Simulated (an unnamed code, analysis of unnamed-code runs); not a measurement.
# monolayer Cu2SO4 with Al_Cu

Question: what does Al_Cu cost in monolayer Cu2SO4, which spin state does it take, and where do its states lie against the vacuum level? Model: a cell of 42 host atoms with 1 Cu taken out and 1 Al put in, with vacuum above and below.

Calculated with the unnamed code; plane-wave PAW DFT, PBEsol; supercells relaxed in a periodic cell with vacuum, the primitive cell and the final single points with the Coulomb interaction cut along the normal.

### 1. Starting point

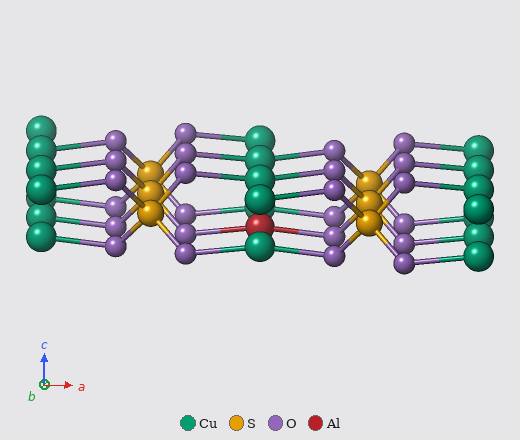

The cell as given, nearly edge on (copper teal, sulfur orange, oxygen purple, aluminium red). Bonds to atoms that aren't drawn are left out. Some periodic images of atoms are drawn too.

The cell holds 42 atoms: 11 Cu, 6 S, 24 O and 1 Al. Cell: a = 11.502 Å, b = 13.591 Å, c = 30.000 Å, α = 90.0°, β = 90.0°, γ = 113.2°. It derives from Cu2SO4 (Cu2SO4 monolayer (from Fddd)), repeated 2×3×1. Vacuum lies along c. Nearest the centre at fractional (0.500, 0.500, 0.474): Al30 at 0.08 Å, O35 at 1.82 Å, O12 at 1.82 Å, Cu36 at 2.70 Å, Cu29 at 2.70 Å, S31 at 2.98 Å, S10 at 2.98 Å, O32 at 3.15 Å.

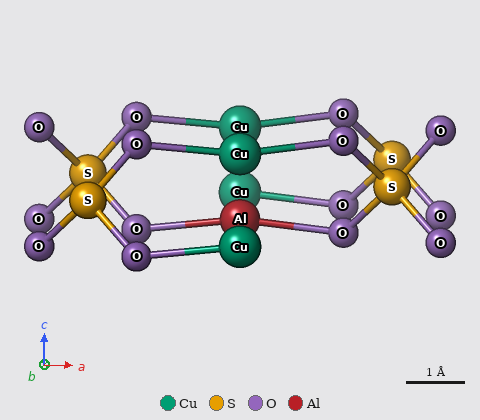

The atoms within 5 Å of the centre.

As a file:

```xyz
42
Lattice="11.5015 -0.0469 0.0000 -5.3020 12.5138 0.0000 0.0000 0.0000 30.0000" Properties=species:S:1:pos:R:3
Cu    0.0000    0.0000   15.6918
Cu   -0.8837    2.0856   14.3082
S     1.9917    2.0739   15.0000
O     1.5447    0.9621   15.8914
O     3.1014    1.6216   14.1086
O     2.4387    3.1857   15.8914
O     0.8820    2.5262   14.1086
Cu   -1.7673    4.1713   15.6918
Cu   -2.6510    6.2569   14.3082
S     0.2244    6.2452   15.0000
O    -0.2226    5.1333   15.8914
O     1.3341    5.7929   14.1086
O     0.6714    7.3570   15.8914
O    -0.8854    6.6974   14.1086
Cu   -3.5347    8.3425   15.6918
Cu   -4.4184   10.4281   14.3082
S    -1.5430   10.4164   15.0000
O    -1.9900    9.3046   15.8914
O    -0.4333    9.9641   14.1086
O    -1.0960   11.5282   15.8914
O    -2.6527   10.8687   14.1086
Cu    5.7508   -0.0235   15.6918
Cu    4.8671    2.0622   14.3082
S     7.7425    2.0504   15.0000
O     7.2955    0.9386   15.8914
O     8.8522    1.5982   14.1086
O     8.1895    3.1623   15.8914
O     6.6327    2.5027   14.1086
Cu    3.9834    4.1478   15.6918
Al    3.0997    6.2334   14.3082
S     5.9751    6.2217   15.0000
O     5.5281    5.1098   15.8914
O     7.0848    5.7694   14.1086
O     6.4221    7.3335   15.8914
O     4.8654    6.6740   14.1086
Cu    2.2161    8.3190   15.6918
Cu    1.3324   10.4047   14.3082
S     4.2078   10.3929   15.0000
O     3.7608    9.2811   15.8914
O     5.3175    9.9407   14.1086
O     4.6548   11.5048   15.8914
O     3.0980   10.8452   14.1086
```

The cell's shortest repeat is 11.5 Å.

### 2. The perfect sheet

One layer is cut from the bulk crystal and relaxed, atoms and in-plane cell, with the Coulomb interaction cut along the normal so that the layer doesn't feel its images.

Input file cell/input.yaml:

```yaml
crystal:
  lattice:
    - [5.903236, 0.0, 0.0]
    - [-1.79691, 4.241023, 0.0]
    - [0.0, 0.0, 25.774454]
  atoms:
    - { symbol: Cu, position: [0.0, 0.0, 0.5301221] }
    - { symbol: Cu, position: [0.0, 0.5, 0.4698779] }
    - { symbol: S, position: [0.5, 0.5, 0.5] }
    - { symbol: O, position: [0.343449, 0.236927, 0.5344227] }
    - { symbol: O, position: [0.656551, 0.393478, 0.4655773] }
    - { symbol: O, position: [0.656551, 0.763073, 0.5344227] }
    - { symbol: O, position: [0.343449, 0.606522, 0.4655773] }
  periodic: [true, true, false]
basis:
  ecutwfc: 420
  xc_grid: 2
hamiltonian:
  xc: pbesol
kpoints:
  mp_grid: { grid: [8, 8, 1] }
scf:
  occupations: { method: fermi_dirac, width: 0.02 }
  max_iter: 80
relax:
  f_tol: 0.005
  max_steps: 60
  cell: {}
output:
  forces: true
checkpoint:
  write: "../cell.run"
  compress: false
  write_wavefunctions: false
  write_every: 100000
```

The run is started by

```console
dft run input.yaml --threads 4 --pin off --max-ram 9420MiB --backend cpu --events-out ev --progress --plain --runs-dir out
```

Numbers of over 12 decimals in the logs are rounded to 6 here.

Log:

```text
[... repeated set-up lines and file paths are left out, and long positions are rounded to six places ...]
Warning: crystal.periodic: the lattice vector that does not repeat stood 0.000° off the slab's normal, 25.774 Å along it as the deck builds it. [...]
crystal.periodic: the lattice vector that does not repeat stood 0.000° off the slab's normal, 25.774 Å along it as the deck builds it. [...]
Engine: dft, aarch64-unknown-linux-gnu
Pseudopotentials: kind: paw
Pseudopotential: Cu, paw, valence charge 19, recommended cutoff 420 eV (normal), Cu.paw
Pseudopotential: S, paw, valence charge 6, recommended cutoff 420 eV (normal), S.paw
Pseudopotential: O, paw, valence charge 6, recommended cutoff 420 eV (normal), O.paw
Functional definition: PBEsol
  exchange = pbesol_x
  correlation = pbesol_c
Crystal: 7 atoms, lattice volume = 684.701 Å³
Basis set: ecut = 420 eV, 13403 PW (Γ), exchange–correlation on 80×64×384 points (8 copies of the dense FFT grid, shifted against one another)
Bands: 41, of which v1, the nominal top of the filled ones, is band 34 counted from 1 (33 counted from 0)
Symmetry: 4 space group operations
Space group: C222 (ITA 21), of the structure as read, at distance tolerance 8.8e-5 Å
k-points: 21 of 64
Non-local potential: Cu, projectors of the file, l = 0: 3, l = 1: 2, l = 2: 3, l = 3: 1
Non-local potential: S, projectors of the file, l = 0: 2, l = 1: 2, l = 2: 2
Non-local potential: O, projectors of the file, l = 0: 2, l = 1: 2, l = 2: 1
PAW form: soft (Blöchl's): semilocal exchange-correlation on the pseudo side does not see the compensation charge
PAW frozen core: Cu, regenerated for the run's functional, and the local potential with it (the file was generated under x = pbe(κ = 0.804, μ = 0.219515), c = pbe(β = 0.066725))
PAW frozen core: S, regenerated for the run's functional, and the local potential with it (the file was generated under x = pbe(κ = 0.804, μ = 0.219515), c = pbe(β = 0.066725))
PAW frozen core: O, regenerated for the run's functional, and the local potential with it (the file was generated under x = pbe(κ = 0.804, μ = 0.219515), c = pbe(β = 0.066725))
PAW one-centre angular grid: Cu, 590 points (default); XC on 64 Gauss nodes
PAW one-centre angular grid: S, 110 points (default); XC on 64 Gauss nodes
PAW one-centre angular grid: O, 110 points (default); XC on 64 Gauss nodes
Initial density: superposition of atomic densities (neutral atoms: chi_scale 0, normalization atom), corrected by the library's trained network
Initial wavefunctions: pseudopotential atomic-orbital guess
Functional: x = pbesol(κ = 0.804, μ = 0.123457), c = pbesol(β = 0.046)
[...]
relax step   8: F+E_penalty+E_count = -16301.63062112 eV  Δ(F+E_penalty+E_count) = +7.386e-4 eV  max|allowed force component| = 3.357e-3 eV/Å  Δτ_max = 0.0000 Å  P = -0.023 N/m  Ω = 654.907 Å³  fix = [c, alpha, beta]  reactions: c -0.000 N/m  stress off target by 4.89e-2 N/m on what of the cell is left free  SCF on the basis re-selected at this cell (its energy is not comparable with the rows above)  (7 SCF iters)
basis re-selected at this cell: Δ(F+E_penalty+E_count) = +7.386e-4 eV, ΔP = -0.004 N/m vs the last step (what re-selecting the basis moved, of the pressure what is left beyond the Pulay correction that the steps carried, after the strain that the cell walked [...]
SCF converged after 7 iterations
Free energy (F): -16301.630621 eV
Harris-Foulkes:  -16301.630621 eV  (|F-HF|=1.31e-10)
Internal energy: -16301.630621 eV  (E = F + TS)
E sigma→0 (E₀):  -16301.630621 eV
Fermi energy:    -4.354576 eV
--- Per-component energies (eV) ---
  E_band       = -1987.546373
  E_kinetic    = 1419.426277
  E_local      = -115948.771254  (includes V_loc(G=0)·N_el)
  E_nonlocal   = 1022.363800
  E_hartree    = 56640.296740
  E_xc         = -560.153118
  E_vxc        = -684.925326  (∫ρ·V_xc dr)
  E_paw        = -4463.178547  (= ΣΔE_a)
  E_vpaw       = -1076.243355  (= ΣTr[D̂ρ^β])
  E_aug_tail   = 0.010230  (compensation charges beyond the density's cutoff)
  E_ewald      = 45587.759745
  E_core_change = 0.615505  (= ΣΔE_core)
  E_smearing   = -0.000000  (= −TS)
  E_closure    = 0.000000  (closes the sum)
  Σ components = -16301.630621   (vs F -16301.630621, Δ=0.00e0)
--- Forces (eV/Å), atoms counted from 1 ---
  atom   1  Cu    -0.00000000    -0.00000000     0.00335705
  atom   2  Cu    -0.00000000    -0.00000000    -0.00335705
  atom   3  S      0.00000000     0.00000000     0.00000000
  atom   4  O      0.00218787    -0.00038915     0.00008973
  atom   5  O     -0.00124232    -0.00184251    -0.00008973
  atom   6  O     -0.00218787     0.00038915     0.00008973
  atom   7  O      0.00124232     0.00184251    -0.00008973
  max |Σ_I F_I| component: 1.04e-17 eV/Å
--- 2D stress c σ (N/m, compression-positive) ---
       -0.004643       0.018748      -0.000000
        0.018748      -0.040948       0.000000
       -0.000000       0.000000      -0.000000
  P = ½ c Tr σ = -0.0228 N/m
--- Relaxed structure (6 steps of the walk, 6 accepted, 2 SCFs on fresh bases) ---
  F+E_penalty+E_count = -16301.63062112 eV   max|allowed force component| = 3.357e-3 eV/Å   (the final SCF, on the basis selected at the relaxed cell)
  cell:  # Å, volume = 654.9074 Å³
    - [5.750751, -0.023460, 0]
    - [-1.767349, 4.171254, 0]
    - [0, 0, 27.348905]
  atoms:
    - { symbol: Cu, position: [-1.0841677522303889e-19, 0, 0.496510] }
    - { symbol: Cu, position: [0, 0.500000, 0.445921] }
    - { symbol: S, position: [0.500000, 0.5, 0.471215] }
    - { symbol: O, position: [0.340078, 0.232552, 0.503809] }
    - { symbol: O, position: [0.659922, 0.392474, 0.438622] }
    - { symbol: O, position: [0.659922, 0.767448, 0.503809] }
    - { symbol: O, position: [0.340078, 0.607526, 0.438622] }
```

Run time: 79 s. Hardware: 4 threads of Arm Neoverse V2, shared host; peak memory 1.2 GiB; 5.1 min of CPU time.

The in-plane vectors went from 5.903 and 4.606 Å, as in the bulk, to 5.751 and 4.530 Å; the layer is 1.78 Å thick between its outer atoms.

### 3. Does the sheet stay flat and symmetric?

The defect-free supercell is relaxed from atoms displaced by 0.08 Å at random. A buckling or a charge-density wave of the sheet itself would otherwise be counted to the defect.

Input file pristine.relax/input.yaml:

```yaml
crystal:
  lattice:
    - [11.5015028377, -0.0469200093, 0.0]
    - [-5.3020464545, 12.5137623422, 0.0]
    - [0.0, 0.0, 14.0]
  atoms:
    - { symbol: Cu, position: [0.0, 0.0, 0.5494128314] }
    - { symbol: Cu, position: [0.0, 0.1666666667, 0.4505871686] }
    - { symbol: S, position: [0.25, 0.1666666667, 0.5] }
    - { symbol: O, position: [0.1700390124, 0.0775173322, 0.5636706172] }
[... 32 atom lines left out ...]
    - { symbol: Cu, position: [0.5, 0.8333333333, 0.4505871686] }
    - { symbol: S, position: [0.75, 0.8333333333, 0.5] }
    - { symbol: O, position: [0.6700390124, 0.7441839989, 0.5636706172] }
    - { symbol: O, position: [0.8299609876, 0.7974913239, 0.4363293828] }
    - { symbol: O, position: [0.8299609876, 0.9224826678, 0.5636706172] }
    - { symbol: O, position: [0.6700390124, 0.8691753428, 0.4363293828] }
basis:
  ecutwfc: 420
  xc_grid: 2
hamiltonian:
  xc: pbesol
kpoints:
  mp_grid: { grid: [2, 1, 1] }
scf:
  occupations: { method: fermi_dirac, width: 0.01 }
  max_iter: 80
output:
  forces: true
relax:
  f_tol: 0.015
  max_steps: 100
  random_displacement: { amplitude: 0.08, seed: 1477 }
```

Log:

```text
[...]
Crystal: 42 atoms, lattice volume = 2011.496 Å³
Basis set: ecut = 420 eV, 39273 PW (Γ), exchange–correlation on 160×192×192 points (8 copies of the dense FFT grid, shifted against one another)
Bands: 246, of which v1, the nominal top of the filled ones, is band 204 counted from 1 (203 counted from 0)
Symmetry: 1 space group operations
k-points: 2
[...]
SCF iter   1: F=—  HF=-97806.052244 eV  |F-HF|=—  |Δ(HF+E_count)|=         —  Δρ=6.38e-3  dr2=6.92e-1  ethr=1.77e-3  ⟨swp⟩=8.5  Hψ=2437  notcnv=0  defer=52
[...]
SCF iter   9: F=-97805.885117 eV  HF=-97805.885112 eV  |F-HF|=5.11e-6  |Δ(HF+E_count)|=   8.70e-6  Δρ=1.44e-5  dr2=3.79e-6  ethr=1.38e-9  ⟨swp⟩=3.0  Hψ=1589  notcnv=0
SCF 1 converged in 9 iterations: F = -97805.885117 eV  dr2 = 3.79e-6
[...]
- { symbol: O, position: [0.329932, 0.589064, 0.564369] }
    - { symbol: O, position: [0.170241, 0.536465, 0.436826] }
    - { symbol: Cu, position: [-0.000143, 0.667054, 0.549831] }
    - { symbol: Cu, position: [-0.000407, 0.833448, 0.450526] }
    - { symbol: S, position: [0.249680, 0.833789, 0.500019] }
[...]
- { symbol: Cu, position: [0.500017, 0.000289, 0.549160] }
    - { symbol: Cu, position: [0.499800, 0.166837, 0.450116] }
    - { symbol: S, position: [0.749938, 0.166909, 0.499449] }
[...]
- { symbol: Cu, position: [0.499882, 0.333440, 0.549272] }
    - { symbol: Cu, position: [0.500181, 0.500537, 0.450690] }
    - { symbol: S, position: [0.750081, 0.500260, 0.500143] }
[...]
- { symbol: Cu, position: [0.499887, 0.666891, 0.550021] }
    - { symbol: Cu, position: [0.499371, 0.833080, 0.450451] }
    - { symbol: S, position: [0.749564, 0.833488, 0.499980] }
    - { symbol: O, position: [0.669857, 0.744812, 0.564212] }
    - { symbol: O, position: [0.829457, 0.797258, 0.436602] }
    - { symbol: O, position: [0.829530, 0.923182, 0.563134] }
    - { symbol: O, position: [0.669351, 0.868706, 0.435979] }
[key lines of the parts left out:]
SCF converged after 10 iterations
Free energy (F): -97809.781355 eV
Fermi energy:    -1.032453 eV
```

Run time: 2.5 min. Hardware: 4 threads; peak memory 4.4 GiB.

At a 2×1×1 Γ-centred mesh the symmetric supercell lies within 1 meV an atom of the primitive cell's dense mesh.

It returns to the energy of the symmetric cell, so the symmetric sheet is kept as the host.

### 4. Band edges against the vacuum level

With the interaction cut along the normal, the potential far from the sheet is the zero of energy, so band edges and defect states of different cells share one scale, as long as a cell has no dipole along the normal.

Input file host/input.yaml:

```yaml
crystal:
  lattice:
    - [5.7507514188, -0.0234600047, 0.0]
    - [-1.7673488182, 4.1712541141, 0.0]
    - [0.0, 0.0, 30.0]
  atoms:
    - { symbol: Cu, position: [0.0, 0.0, 0.5230593213] }
    - { symbol: Cu, position: [0.0, 0.5, 0.4769406787] }
    - { symbol: S, position: [0.5, 0.5, 0.5] }
    - { symbol: O, position: [0.3400780249, 0.2325519966, 0.5297129547] }
    - { symbol: O, position: [0.6599219751, 0.3924739717, 0.4702870453] }
    - { symbol: O, position: [0.6599219751, 0.7674480034, 0.5297129547] }
    - { symbol: O, position: [0.3400780249, 0.6075260283, 0.4702870453] }
  periodic: [true, true, false]
basis:
  ecutwfc: 420
  xc_grid: 2
hamiltonian:
  xc: pbesol
kpoints:
  mp_grid: { grid: [4, 3, 1] }
  band_path: { path: [VBM, CBM], npoints: 1 }
scf:
  occupations: { method: fixed }
  max_iter: 80
output:
  forces: true
  eigenvalues: true
  write_potential: true
  volumetric_format: npy
```

Log:

```text
[...]
Warning: crystal.symmetry: narrowed to the stabiliser of the k-point mesh — unitary ops 4 → 2; [...]
[...]
Crystal: 7 atoms, lattice volume = 718.392 Å³
Basis set: ecut = 420 eV, 14111 PW (Γ), exchange–correlation on 80×64×432 points (8 copies of the dense FFT grid, shifted against one another)
Bands: 41, of which v1, the nominal top of the filled ones, is band 34 counted from 1 (33 counted from 0)
Symmetry: 2 space group operations
k-points: 7 of 12
[...]
SCF iter   1: F=—  HF=-16301.657551 eV  |F-HF|=—  |Δ(HF+E_count)|=         —  Δρ=4.37e-3  dr2=1.13e-1  ethr=1.77e-3  ⟨swp⟩=7.4  Hψ=1443  notcnv=0  defer=35
[...]
SCF iter   9: F=-16301.630389 eV  HF=-16301.630389 eV  |F-HF|=1.10e-7  |Δ(HF+E_count)|=   1.51e-7  Δρ=2.79e-6  dr2=4.33e-8  ethr=1.47e-10  ⟨swp⟩=40.9  Hψ=3794  notcnv=0
SCF 1 converged in 9 iterations: F = -16301.630389 eV  dr2 = 4.33e-8
[...]
NSCF: frozen V_eff on 20 k-points
[...]
WARN: The output density's exchange-correlation potential varies sharply where the density is thin. Do not read a vacuum level from v_tot or v_xc, or from such a field of the output density. [...]
SCF converged after 9 iterations
Free energy (F): -16301.630389 eV
[...]
Internal energy: -16301.630389 eV  (E = F + TS)
E sigma→0 (E₀):  -16301.630389 eV
Fermi energy:    -5.437456 eV
[...]
--- Forces (eV/Å), atoms counted from 1 ---
  atom   1  Cu     0.00000000     0.00000000     0.00463639
  atom   2  Cu    -0.00000000    -0.00000000    -0.00448311
  atom   3  S     -0.00000000    -0.00000000     0.00013317
  atom   4  O      0.00243747     0.00037027     0.00014421
  atom   5  O     -0.00203841    -0.00143738    -0.00027301
  atom   6  O     -0.00243747    -0.00037027     0.00014421
  atom   7  O      0.00203841     0.00143738    -0.00027301
  max |Σ_I F_I| component: 2.89e-5 eV/Å
--- Band table (eV; the first three rows and the last of 7) ---
[...]
[... further k-points left out ...]
  ° read free of the cell's end (the report's vacuum.weakly_bound_levels)
  °? not known for the slab's own: over its row's bound_up_to_ev there, or no deeper under its free states than its continued_xc_part_ev in size
```

Elapsed: 26 s, on 4 threads; peak memory 1.2 GiB.

The band edges were searched for over the zone, on the density of this mesh. The valence top lies 5.44 eV and the conduction bottom 3.28 eV below the vacuum level: a gap of 2.16 eV.

(Part 1 of 3 ends here.)

[Logs are printed without paths, hosts, clocks, repeated set-up lines and the standing remarks that a program may print on its own settings, such as how far it seeks lower states.]

[Hosts, paths, dates, database ids (printed as entryN), source tags and the programs' standing remarks are cut or masked in the printed files.]

[Maps of the electrostatic potential energy from the unnamed code leave out the sawtooth potential of an applied field or a dipole correction, so their vacuum need not be flat.]
